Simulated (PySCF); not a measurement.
**C$_{2}$HF$_{3}$: saddle-point search (part 4 of 4)**

Continued. System: C$_{2}$HF$_{3}$, SMILES FC=C(F)F. Method: HF/MINAO, RHF, dispersion D3(0) (PySCF 2.14.0). 

Geometry of the input (Å):
```
F  0.0296  -0.2501  1.7545
C  -0.3533  0.1816  0.5536
C  0.3427  -0.1213  -0.5266
F  0.5778  -1.3341  -0.9553
F  0.8855  0.7870  -1.3031
H  -1.2502  0.7818  0.5227
```

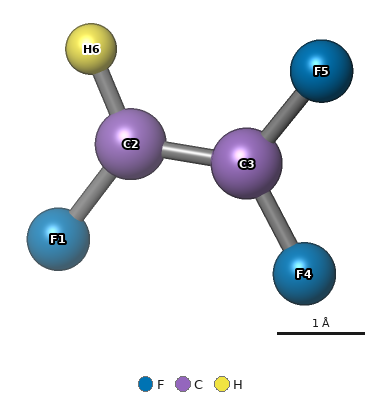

*The geometry at step 22 of the log (ball-and-stick view, seen at a tilt; atoms are numbered from 1 in the order of the input).*

Trajectory as extended XYZ, continued:
```
6
Properties=species:S:1:pos:R:3:forces:R:3 step=17 energy=-10185.41252
F    -0.8185    0.3031    1.6103   -0.2254  -0.0860  -0.0558
C    -0.5424    0.8499    0.2940   -0.2317  -0.0966   0.0653
C     0.1761    0.0710   -0.6282    0.0612  -0.0259  -0.0821
F     0.5232   -1.3174   -0.4383    0.2844   0.0899   0.1199
F     0.6736    0.5951   -1.8798   -0.2602  -0.0749  -0.1260
H    -1.0453    1.8910   -0.0100    0.3718   0.1934   0.0788
6
Properties=species:S:1:pos:R:3:forces:R:3 step=18 energy=-10185.45009
F    -0.7862    0.2324    1.6459   -0.1351  -0.0947  -0.0745
C    -0.5186    0.7909    0.3333   -0.2169  -0.0169   0.0213
C     0.1884    0.0392   -0.6198    0.0417  -0.0402  -0.0204
F     0.5887   -1.3388   -0.4629    0.2127   0.0779   0.0913
F     0.6145    0.5944   -1.8845   -0.1968  -0.0659  -0.0917
H    -1.0009    1.8480    0.0516    0.2944   0.1399   0.0740
6
Properties=species:S:1:pos:R:3:forces:R:3 step=19 energy=-10185.47645
F    -0.7692    0.1644    1.6516   -0.0756  -0.0283  -0.0249
C    -0.5016    0.7606    0.3558   -0.2151  -0.0955  -0.0163
C     0.1935    0.0221   -0.6166    0.0781   0.0111   0.0007
F     0.6404   -1.3412   -0.4586    0.1295   0.0525   0.0441
F     0.5735    0.5809   -1.8942   -0.1376  -0.0458  -0.0548
H    -0.9726    1.8298    0.1038    0.2207   0.1060   0.0511
6
Properties=species:S:1:pos:R:3:forces:R:3 step=20 energy=-10185.49495
F    -0.6932    0.0510    1.7061   -0.0110  -0.0372  -0.0393
C    -0.4672    0.6681    0.4129   -0.1129  -0.0265  -0.0486
C     0.2138   -0.0268   -0.6012    0.0308   0.0140   0.0470
F     0.7286   -1.3709   -0.5003    0.0540   0.0200   0.0367
F     0.4937    0.5721   -1.8867   -0.0649  -0.0240  -0.0357
H    -0.9174    1.7546    0.2009    0.1040   0.0537   0.0399
6
Properties=species:S:1:pos:R:3:forces:R:3 step=21 energy=-10185.50057
F    -0.6779   -0.0011    1.7128    0.0226  -0.0089  -0.0059
C    -0.4602    0.6368    0.4287   -0.0568   0.0084  -0.0360
C     0.2190   -0.0416   -0.5969    0.0441   0.0070   0.0343
F     0.7720   -1.3706   -0.5005   -0.0081  -0.0169   0.0009
F     0.4548    0.5592   -1.8902   -0.0067  -0.0028  -0.0129
H    -0.8825    1.7388    0.2428    0.0048   0.0132   0.0195
6
Properties=species:S:1:pos:R:3:forces:R:3 step=22 energy=-10185.50087
F    -0.6850    0.0043    1.7082    0.0157  -0.0059  -0.0041
C    -0.4654    0.6408    0.4236   -0.0261   0.0032  -0.0121
C     0.2211   -0.0383   -0.5966    0.0119   0.0091   0.0066
F     0.7700   -1.3690   -0.4983   -0.0064  -0.0064   0.0063
F     0.4569    0.5594   -1.8915    0.0055  -0.0045  -0.0078
H    -0.8820    1.7453    0.2384   -0.0006   0.0044   0.0112
6
Properties=species:S:1:pos:R:3:forces:R:3 step=23 energy=-10185.50084
F    -0.6438   -0.0473    1.7233    0.0151   0.0070   0.0036
C    -0.4471    0.6074    0.4439   -0.0176  -0.0421   0.0050
C     0.2358   -0.0555   -0.5897   -0.0137   0.0342  -0.0219
F     0.7992   -1.3816   -0.5118   -0.0078   0.0044   0.0158
F     0.4447    0.5552   -1.8833    0.0175  -0.0062  -0.0045
H    -0.8807    1.7084    0.2773    0.0064   0.0026   0.0020
6
Properties=species:S:1:pos:R:3:forces:R:3 step=24 energy=-10185.50093
F    -0.6834    0.0019    1.7076    0.0126  -0.0024  -0.0002
C    -0.4654    0.6404    0.4238   -0.0225  -0.0023  -0.0147
C     0.2215   -0.0383   -0.5966    0.0105   0.0119   0.0053
F     0.7704   -1.3689   -0.4973   -0.0056  -0.0055   0.0037
F     0.4573    0.5588   -1.8918    0.0051  -0.0054  -0.0052
H    -0.8829    1.7448    0.2399   -0.0002   0.0037   0.0111
6
Properties=species:S:1:pos:R:3:forces:R:3 step=25 energy=-10185.50099
F    -0.6837    0.0007    1.7056    0.0094   0.0013   0.0022
C    -0.4659    0.6411    0.4227   -0.0188  -0.0057  -0.0159
C     0.2229   -0.0371   -0.5967    0.0105   0.0117   0.0049
F     0.7722   -1.3674   -0.4945   -0.0050  -0.0039   0.0003
F     0.4608    0.5586   -1.8922    0.0035  -0.0056  -0.0016
H    -0.8847    1.7453    0.2398    0.0003   0.0022   0.0100
6
Properties=species:S:1:pos:R:3:forces:R:3 step=26 energy=-10185.50106
F    -0.6852    0.0013    1.7024    0.0031   0.0018   0.0024
C    -0.4680    0.6430    0.4198   -0.0089  -0.0036  -0.0082
C     0.2256   -0.0345   -0.5969    0.0065   0.0052   0.0023
F     0.7743   -1.3648   -0.4903   -0.0020  -0.0011  -0.0017
F     0.4679    0.5584   -1.8928    0.0001  -0.0028   0.0014
H    -0.8878    1.7470    0.2387    0.0012   0.0005   0.0038
6
Properties=species:S:1:pos:R:3:forces:R:3 step=27 energy=-10185.50108
F    -0.6875    0.0039    1.7007    0.0001   0.0000   0.0002
C    -0.4697    0.6445    0.4177   -0.0006  -0.0002   0.0006
C     0.2276   -0.0326   -0.5966   -0.0002  -0.0002  -0.0012
F     0.7756   -1.3632   -0.4883    0.0000   0.0005   0.0003
F     0.4722    0.5588   -1.8927    0.0002   0.0000   0.0003
H    -0.8890    1.7487    0.2366    0.0004   0.0000  -0.0002
```

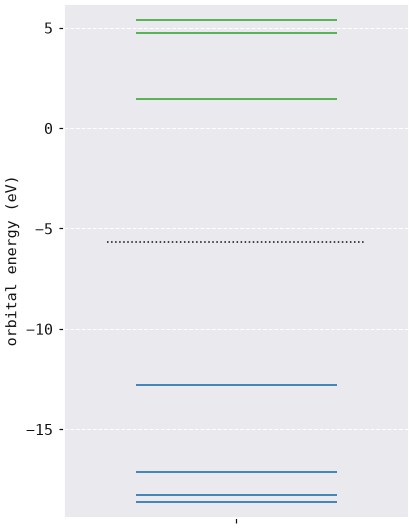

*Orbital energies near the frontier; the dotted line parts filled from empty levels, and levels within 0.02 eV of each other stand side by side.*

Highest filled −12.82 eV, lowest empty 1.44 eV, 14.26 eV apart.

Summary:

| quantity | value |
| --- | --- |
| outcome | converged |
| total energy | −374.310261 hartree |
| dispersion energy | −0.002714 hartree |
| basis functions | 26 |
| HOMO | −12.82 eV |
| LUMO | 1.44 eV |
| dipole moment | 1.90 D |
| hardware | 1 thread of Arm Neoverse V1, 24 GiB of memory available, shared host |
| wall time | 20 s |
| peak memory | 0.2 GiB |
